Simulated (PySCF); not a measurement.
# C3H7FGeSi: runs on many settings

Aim: see how C3H7FGeSi (`C#C[SiH2][CH2][GeH2][F]`) answers to the choice of functional, basis, grid and SCF options.

Computed with PySCF 2.14.0, with density-fitted response routines of our own, on a single molecule in the gas phase. Atoms count from 0, in the outputs and in this text.

## 1. Starting geometry

13 atoms, charge 0, multiplicity 1; geometry from: GFN2-xTB.

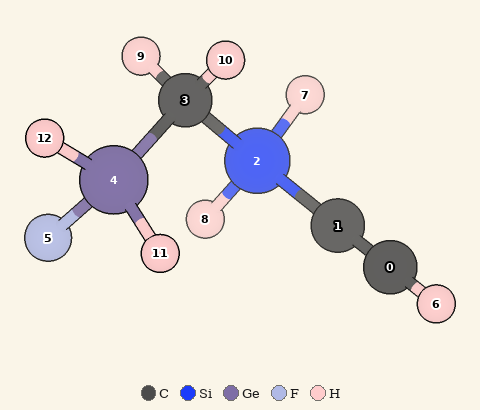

As it starts; carbon dark grey, silicon blue, germanium purple, fluorine light blue, hydrogen pink, atoms numbered.

## 2. Excited states and response: X3LYP/aug-pcSseg-1

What the job is given:

```
{"job": {"kind": "uv", "xc": "X3LYP", "basis": "aug-pcSseg-1", "nstates": 1, "ntriplets": 5, "tda": true, "scf": {"conv": 1e-11, "damp": 0.3}}, "charge": 0, "multiplicity": 1}
C      2.845964     0.533967     0.643555
C      1.981506    -0.011567     0.009847
Si     0.651349    -0.843369    -0.974120
C     -0.899175     0.267743    -0.867297
Ge    -1.625830     0.389003     0.953162
F     -2.031964    -1.259128     1.404852
H      3.604088     1.008207     1.199032
H      1.075022    -0.894425    -2.382166
H      0.391273    -2.177026    -0.428881
H     -1.679192    -0.134265    -1.514654
H     -0.669272     1.270380    -1.224143
H     -0.679734     0.780645     2.057190
H     -2.968423     1.070322     1.105894
```

Level: TDA X3LYP/aug-pcSseg-1, vertical, gas phase, core orbitals frozen in the response.

Started as:

```sh
$ OMP_NUM_THREADS=1 python probes_run.py task.json out
```

One launch serves the whole session: the jobs run in the order shown.

The program printed:

```text
damping 0.30 in the first 6 cycles
final grid: 107800 points
cycle   1  E = -2584.2957871802  dE = -2.997e-01  |g| = 1.189e+00  |ddm| = 5.500e+00
cycle   2  E = -2584.3638003822  dE = -6.801e-02  |g| = 8.281e-01  |ddm| = 1.755e+00
cycle   3  E = -2584.3911243778  dE = -2.732e-02  |g| = 6.882e-01  |ddm| = 1.232e+00
cycle   4  E = -2584.3955954134  dE = -4.471e-03  |g| = 6.313e-01  |ddm| = 1.053e+00
cycle   5  E = -2584.3959008232  dE = -3.054e-04  |g| = 6.086e-01  |ddm| = 1.029e+00
cycle   6  E = -2584.1836151684  dE =  2.123e-01  |g| = 1.218e+00  |ddm| = 1.620e+00
cycle   7  E = -2583.5548592078  dE =  6.288e-01  |g| = 2.142e+00  |ddm| = 2.982e+00
cycle   8  E = -2584.4378531375  dE = -8.830e-01  |g| = 3.058e-01  |ddm| = 2.070e+00
cycle   9  E = -2584.4507260221  dE = -1.287e-02  |g| = 1.624e-01  |ddm| = 4.648e-01
cycle  10  E = -2584.4571834590  dE = -6.457e-03  |g| = 1.187e-02  |ddm| = 1.825e-01
cycle  11  E = -2584.4572117520  dE = -2.829e-05  |g| = 6.033e-03  |ddm| = 2.840e-02
cycle  12  E = -2584.4572206998  dE = -8.948e-06  |g| = 1.165e-03  |ddm| = 8.608e-03
cycle  13  E = -2584.4572209983  dE = -2.985e-07  |g| = 3.634e-04  |ddm| = 2.019e-03
cycle  14  E = -2584.4572210294  dE = -3.109e-08  |g| = 6.968e-05  |ddm| = 5.955e-04
cycle  15  E = -2584.4572210305  dE = -1.020e-09  |g| = 1.740e-05  |ddm| = 1.388e-04
cycle  16  E = -2584.4572210305  dE = -4.593e-11  |g| = 3.858e-06  |ddm| = 2.754e-05
cycle  17  E = -2584.4572210305  dE =  3.183e-12  |g| = 1.222e-06  |ddm| = 5.849e-06
converged SCF energy = -2584.4572210305

Static polarisability (au): isotropic 89.969, principal 73.585 92.738 103.583

Singlet excitations
state   eV       nm        f      main configurations
  1   6.0753    204.1   0.00002   H-1->L 0.56, H-1->L+5 0.08

Triplet excitations (Tamm-Dancoff, eV): 5.0696 5.4919 5.4973 6.0965 6.6103
```

It took 64 s on 1 thread of Intel Xeon Platinum 8488C, shared host; peak memory 1 GiB.

Frontier orbitals and where they lie:

```tsv
orbital	eV	atoms
HOMO−3	-9.17	Ge4 27 %, F5 22 %, H11 22 %
HOMO−2	-8.82	C3 26 %, Ge4 19 %, H12 12 %
HOMO−1	-8.18	C0 42 %, C1 41 %, Si2 6 %
HOMO	-8.14	C0 36 %, C1 35 %, C3 10 %
LUMO	-0.64	Si2 18 %, C0 15 %, C1 14 %
LUMO+1	-0.53	Ge4 40 %, H12 10 %, C3 10 %
LUMO+2	-0.24	C0 17 %, C1 15 %, H6 12 %
```

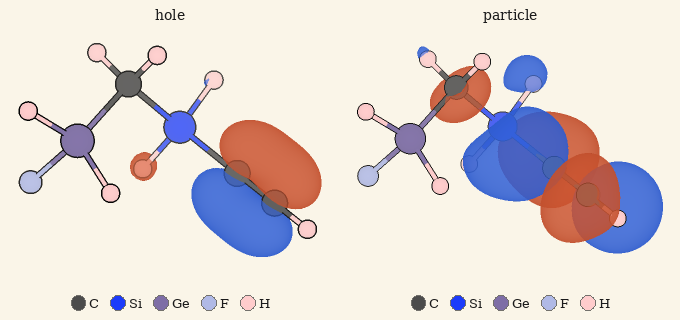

Leading natural transition orbitals of singlet state 1: the electron leaves the hole (left) for the particle orbital (right).

Further results of this job:

```tsv
property	computed
dipole moment (D)	2.74
polarisability (Å³)	13.33
HOMO–LUMO gap (eV)	7.50
−ε(HOMO) (eV)	8.14
```

Orbitals, density, ELF and potential are computed afterwards from the orbital file.

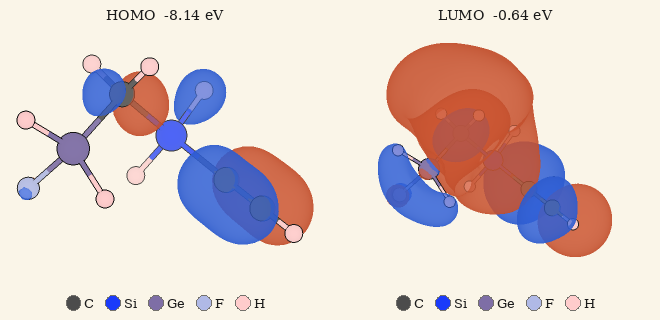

Frontier orbitals at X3LYP/aug-pcSseg-1; each surface holds 70 % of the orbital's density, blue and red mark the sign.

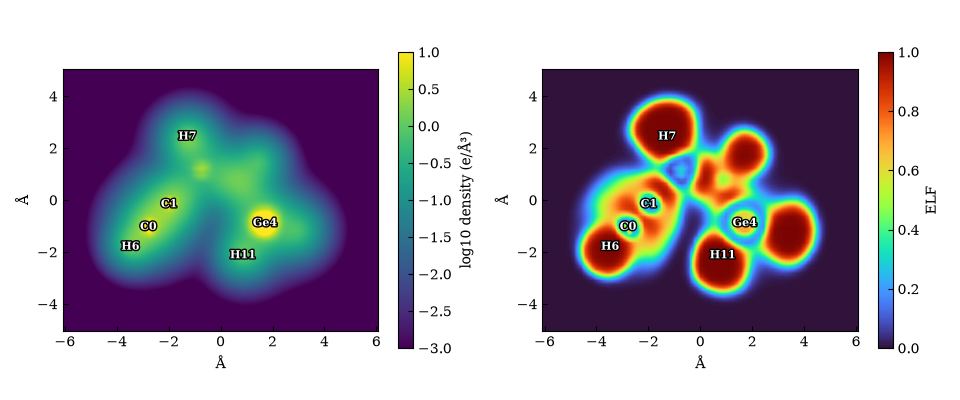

Density (left) and ELF (right) in a plane through or near 6 of the atoms.

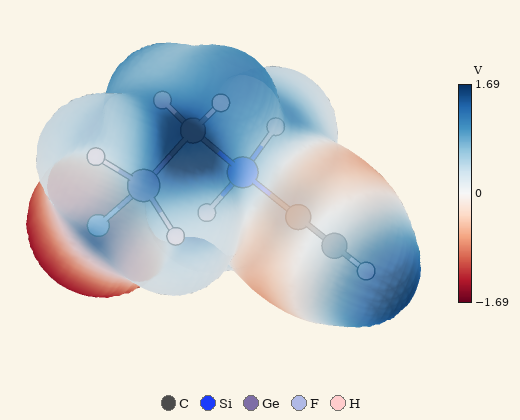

The potential that a unit positive charge feels on the 0.002 e/bohr³ surface, from -1.45 V near F5 to 1.69 V near Ge4.

## 3. Shielding tensors: B3LYP/pcSseg-1

Settings changed since step 2:

```diff
@@ -1,2 +1,2 @@
-{"job": {"kind": "uv", "xc": "X3LYP", "basis": "aug-pcSseg-1", "nstates": 1, "ntriplets": 5, "tda": true, "scf": {"conv": 1e-11, "damp": 0.3}}, "charge": 0, "multiplicity": 1}
+{"job": {"kind": "nmr", "xc": "B3LYP", "basis": "pcSseg-1", "pop": false, "scf": {"damp": 0.1}}, "charge": 0, "multiplicity": 1}
 C      2.845964     0.533967     0.643555
```

With the program's defaults for keys left out, this is: GIAO B3LYP/pcSseg-1 NMR shielding, non-relativistic, gas phase.

The program printed:

```text
damping 0.10 in the first 6 cycles
final grid: 107800 points
cycle   1  E = -2584.5142634791  dE = -2.972e-01  |g| = 1.202e+00  |ddm| = 3.426e+00
cycle   2  E = -2584.4029371742  dE =  1.113e-01  |g| = 1.418e+00  |ddm| = 1.577e+00
cycle   3  E = -2584.2607353722  dE =  1.422e-01  |g| = 1.806e+00  |ddm| = 1.758e+00
cycle   4  E = -2583.4428454086  dE =  8.179e-01  |g| = 2.765e+00  |ddm| = 2.946e+00
cycle   5  E = -2582.8865336259  dE =  5.563e-01  |g| = 3.539e+00  |ddm| = 3.543e+00
cycle   6  E = -2569.7814281955  dE =  1.311e+01  |g| = 5.580e+00  |ddm| = 1.782e+01
cycle   7  E = -2508.5848766353  dE =  6.120e+01  |g| = 1.863e+01  |ddm| = 2.059e+01
cycle   8  E = -2563.7641052849  dE = -5.518e+01  |g| = 9.303e+00  |ddm| = 9.561e+00
cycle   9  E = -2577.1108580749  dE = -1.335e+01  |g| = 5.001e+00  |ddm| = 5.825e+00
cycle  10  E = -2580.9152548248  dE = -3.804e+00  |g| = 3.398e+00  |ddm| = 6.623e+00
cycle  11  E = -2572.8914868926  dE =  8.024e+00  |g| = 3.588e+00  |ddm| = 1.326e+01
cycle  12  E = -2584.3519945106  dE = -1.146e+01  |g| = 1.119e+00  |ddm| = 1.300e+01
cycle  13  E = -2584.3504243168  dE =  1.570e-03  |g| = 1.169e+00  |ddm| = 1.170e+00
cycle  14  E = -2584.6612419523  dE = -3.108e-01  |g| = 2.172e-01  |ddm| = 7.949e-01
cycle  15  E = -2584.6773420667  dE = -1.610e-02  |g| = 9.543e-02  |ddm| = 3.524e-01
cycle  16  E = -2584.6799853677  dE = -2.643e-03  |g| = 3.741e-02  |ddm| = 1.302e-01
cycle  17  E = -2584.6803891916  dE = -4.038e-04  |g| = 1.496e-02  |ddm| = 6.087e-02
cycle  18  E = -2584.6804251054  dE = -3.591e-05  |g| = 1.356e-03  |ddm| = 1.235e-02
cycle  19  E = -2584.6804255031  dE = -3.977e-07  |g| = 6.110e-04  |ddm| = 2.262e-03
cycle  20  E = -2584.6804255828  dE = -7.969e-08  |g| = 3.109e-04  |ddm| = 8.390e-04
cycle  21  E = -2584.6804256056  dE = -2.285e-08  |g| = 8.119e-05  |ddm| = 2.912e-04
cycle  22  E = -2584.6804256070  dE = -1.337e-09  |g| = 1.511e-05  |ddm| = 6.748e-05
cycle  23  E = -2584.6804256070  dE = -5.321e-11  |g| = 6.827e-06  |ddm| = 1.486e-05
converged SCF energy = -2584.6804256070

GIAO shielding tensors (ppm)
atom      isotropic    diamagn.    paramagn.     s11        s22        s33       span
  0 C       79.073     260.513    -181.440     -6.976     -4.145    248.341    255.317
  1 C       96.575     258.374    -161.799     -3.205      4.534    288.395    291.600
  2 Si     406.076     879.772    -473.696    386.792    396.227    435.209     48.417
  3 C      179.824     256.876     -77.052    168.644    182.636    188.192     19.548
  4 Ge    1257.453    2754.308   -1496.855   1104.993   1238.267   1429.098    324.106
  5 F      421.369     476.843     -55.473    378.270    423.228    462.610     84.339
  6 H       29.936      33.528      -3.592     24.774     25.108     39.927     15.153
  7 H       27.123      27.921      -0.798     23.184     25.342     32.843      9.660
  8 H       27.177      28.946      -1.770     23.780     25.827     31.924      8.144
  9 H       31.233      30.326       0.907     26.177     28.785     38.738     12.561
 10 H       31.687      31.804      -0.117     27.028     28.744     39.289     12.261
 11 H       26.047      29.514      -3.467     20.425     21.497     36.219     15.794
 12 H       26.044      27.811      -1.766     19.323     21.301     37.509     18.187
```

Wall time 39 s (1 thread of Intel Xeon Platinum 8488C, shared host); peak memory 0.86 GiB.

The references, computed at this level on geometries of the same kind, shield at (ppm): 1H TMS 31.83, 13C TMS 181.9, 29Si TMS 334.5, 19F CFCl3 165.5. Their shielding less the atom's gives the shift. The references are single molecules in the gas phase, so shifts against H2O, NH3, PH3, H3PO4 or CFCl3 are not on the usual liquid scales and can be off by tens of ppm. Atoms listed in one row are averaged.

```tsv
atoms	environment	σ (ppm)	δ (ppm)
C0	terminal alkyne carbon	79.1	102.8
C1	alkyne carbon	96.6	85.3
C3	sp3 CH2 bonded to Ge and Si	179.8	2.1
H11, H12	hydrogen on a germanium bonded to C, F	26.05	5.78
H7, H8	hydrogen on a silicon bonded to 2 C	27.15	4.68
H6	hydrogen on a terminal alkyne carbon	29.94	1.89
H9, H10	hydrogen on an sp3 CH2 bonded to Ge and Si	31.46	0.37
Si2	silicon bonded to 2 C, 2 H	406.1	-71.6
Ge4	germanium bonded to C, F, 2 H	1257	–
F5	fluorine bonded to Ge	421.4	-255.8
```

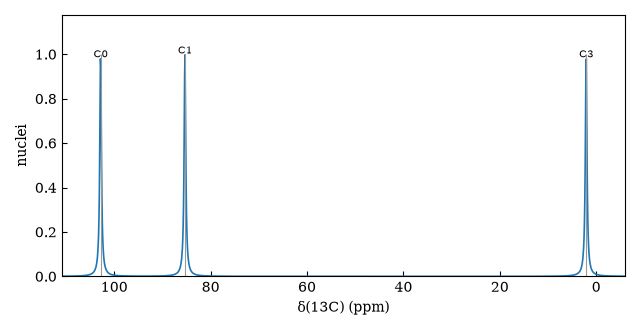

13C lines at the computed shifts, without couplings. Lines are broadened to a width of 0.40 ppm (Lorentzian).

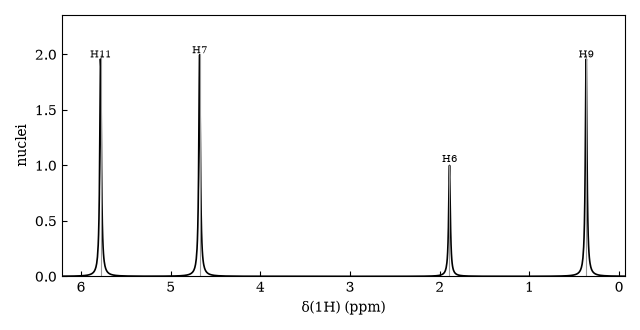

1H lines at the computed shifts, without couplings. Lines are broadened to a width of 0.02 ppm (Lorentzian).

[end of part 1 of 2]
